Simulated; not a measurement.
AlSiH4OF: several calculations on one system

**1. Relaxation**

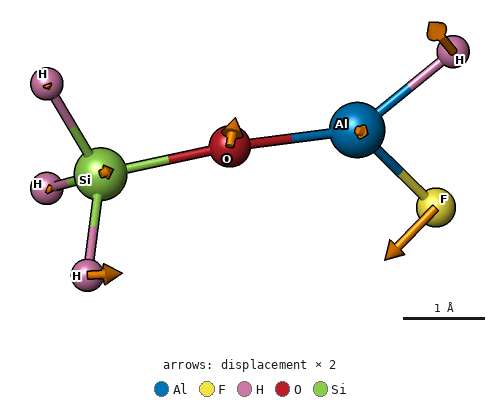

This is a relaxation of AlSiH4OF. The starting structure is drawn; orange arrows show the displacements, magnified 2 times. The two geometries are superimposed by the best rigid fit.

A ball-and-stick model, seen at a tilt.

The run was meant to prepare an end point of a later path (reaction) calculation, from a guessed geometry; whether the relaxed structure still is that end point isn't judged here.

Level of theory: RKS PBE/6-31G*.

Input
```yaml
crystal:
  periodic: [false, false, false]
  atoms:
    - { symbol: Al, position_ang: [0.302203, -0.060973, 0.103511] }
    - { symbol: F, position_ang: [0.815358, 0.295972, 1.644697] }
    - { symbol: H, position_ang: [1.732421, 0.324694, -0.336531] }
    - { symbol: O, position_ang: [-1.190095, -0.589806, -0.493623] }
    - { symbol: Si, position_ang: [-2.658994, -1.31344, -0.769938] }
    - { symbol: H, position_ang: [-2.79064, -2.562586, 0.051316] }
    - { symbol: H, position_ang: [-3.774299, -0.377403, -0.410741] }
    - { symbol: H, position_ang: [-2.777154, -1.676758, -2.219791] }
basis:
  gaussian: { orbitals: "6-31G*" }
hamiltonian:
  xc: pbe
relax:
  f_tol: 0.03
  max_steps: 50
```

Command:
```bash
dft run input.yaml --threads 1 --pin off --max-ram 2048MiB --backend cpu --events-out ev --progress --plain --runs-dir out
```

> What happened in the run?

Over 9 accepted moves (11 points after the start) the energy falls by 0.629 eV. Largest force component: 1.6 eV/Å at the start, 0.021 eV/Å at the end. The line search rejected the trial steps at points 3, 8 of the run, counted from 0. The largest move after the best rigid fit is that of F2, 0.47 Å. By element the largest moves are F 0.47 Å, H 0.36 Å, O 0.21 Å, Si 0.10 Å, Al 0.10 Å. Some distances before and after: Al1–H3 1.545 → 1.582 Å, Al1–O4 1.692 → 1.704 Å. Among the angles between lasting bonds that change: F2–Al1–H3 85.7° → 119.2°, H3–Al1–O4 142.5° → 120.6°, F2–Al1–O4 131.8° → 120.2°. The run took 11 s on 1 thread of AMD EPYC 9R45 96-Core Processor (Zen 5), with other jobs on the host, peak memory 0.15 GiB.

**2. Relaxation**

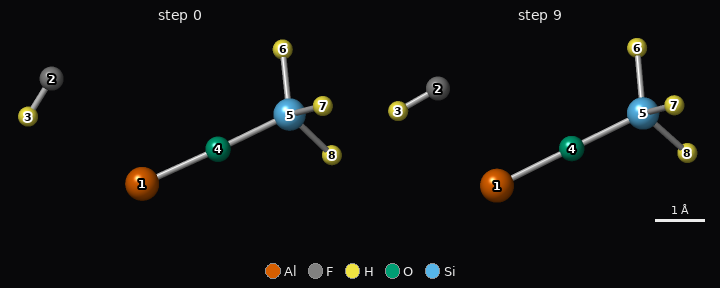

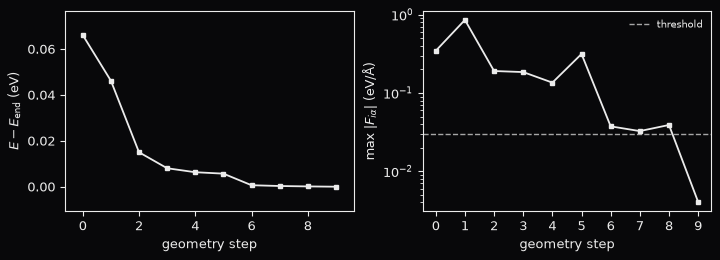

First and last geometry of a relaxation of AlSiH₄OF, with the history of the run. A ball-and-stick model, seen face on.

The run was meant to prepare an end point of a later path (reaction) calculation, from a guessed geometry; whether the relaxed structure still is that end point isn't judged here.

Theory: RKS PBE/6-31G*. (no spin polarisation; force threshold 0.03 eV/Å; at most 50 steps)

Q: Did the run converge, and what did it change?

A: It converged. The atom that moves furthest after the best rigid fit is F2 (0.60 Å). Largest moves by element: F 0.60 Å, H 0.27 Å, O 0.15 Å, Si 0.14 Å, Al 0.12 Å. Some distances before and after: Al1–F2 2.885 → 2.371 Å, F2–H3 0.940 → 0.954 Å, Al1–O4 1.732 → 1.738 Å, O4–Si5 1.663 → 1.657 Å. Bond angles that change, for instance: Al1–O4–Si5 174.5° → 179.4°. Over 9 geometry steps the energy falls by 0.066 eV. Largest force component: 0.35 eV/Å at the start, 0.0041 eV/Å at the end.

| step | E − E(0), eV | largest force component, eV/Å |
| --- | --- | --- |
| 0 | 0.0000 | 0.3459 |
| 1 | -0.0199 | 0.8579 |
| 2 | -0.0511 | 0.1909 |
| 3 | -0.0580 | 0.1850 |
| 4 | -0.0598 | 0.1357 |
| 5 | -0.0604 | 0.3150 |
| 6 | -0.0654 | 0.0375 |
| 7 | -0.0658 | 0.0326 |
| 8 | -0.0660 | 0.0390 |
| 9 | -0.0661 | 0.0041 |

Limits of the set-up: the start holds two separate molecules, 2.8 Å apart at their closest, whose relative position is a soft coordinate and is computed without a dispersion correction.

**3. Path**

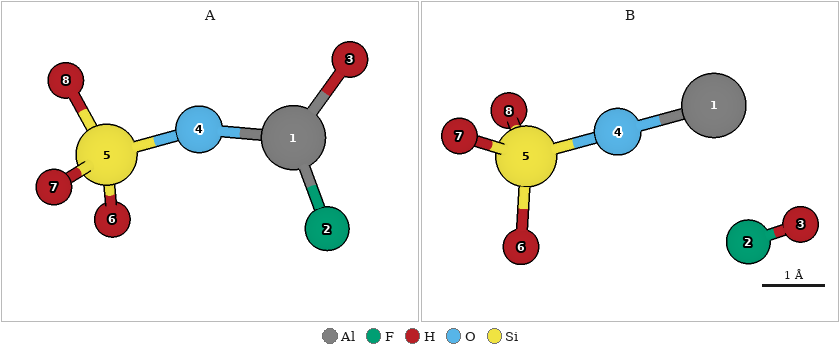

The two relaxed end points of a path for AlSiH4OF. The picture is a ball-and-stick view, seen at a tilt.

The calculation used RKS PBE/6-31G* in the program.

Set-up: 5 movable images; climbing image; force threshold 0.05 eV/Å; iteration limit 60.

Start:
```xyz
8

Al    0.3618   -0.0433    0.1795
F     0.3937    0.2117    1.8255
H     1.6305    0.3368   -0.6853
O    -1.0246   -0.7049   -0.5583
Si   -2.5633   -1.2980   -0.7477
H    -2.7685   -2.5319    0.0838
H    -3.5835   -0.2727   -0.3413
H    -2.7872   -1.6580   -2.1873
```

End:
```xyz
8

Al    0.2280    0.4430   -0.9572
F     0.9956   -0.2195    1.1863
H     1.7986    0.2843    1.0769
O    -1.2628   -0.4429   -0.8431
Si   -2.6790   -1.2981   -0.7465
H    -2.6002   -2.3642    0.3112
H    -3.8294   -0.3927   -0.4043
H    -2.9920   -1.9702   -2.0544
```

**Predict the minimum-energy path and its barrier.**

Forward barrier 2.81 eV, backward barrier 0.42 eV, with image 4 at the top; the reaction energy is +2.39 eV. Breaking: Al1–F2 (1.67 → 1.88 at the top → 2.37 Å), Al1–H3 (1.58 → 1.75 at the top → 2.57 Å). Forming: F2–H3 (2.80 → 1.24 at the top → 0.95 Å). The band converged in 31 iterations. The largest component of the band force went from 2.8 to 0.043 eV/Å. The climbing image converged on the top of the path. Its vibrational analysis gives one imaginary mode (1030i cm⁻¹), as a transition state must have.

Energies of the converged images:

```tsv
image	path (Å)	E (eV)
0	0.00	0.000
1	0.71	0.006
2	1.42	0.046
3	2.13	1.189
4	2.84	2.808
5	3.91	2.390
6	4.99	2.386
```

The geometry at the top of the path:

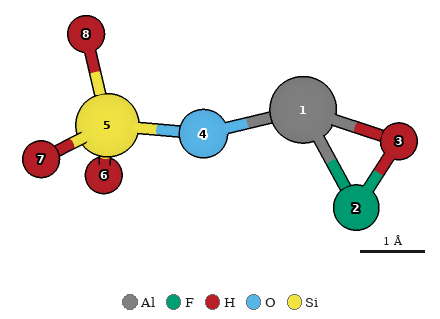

The run took 2 min on 1 thread of AMD EPYC 9R45 96-Core Processor (Zen 5), with other jobs on the host, peak memory 0.17 GiB.
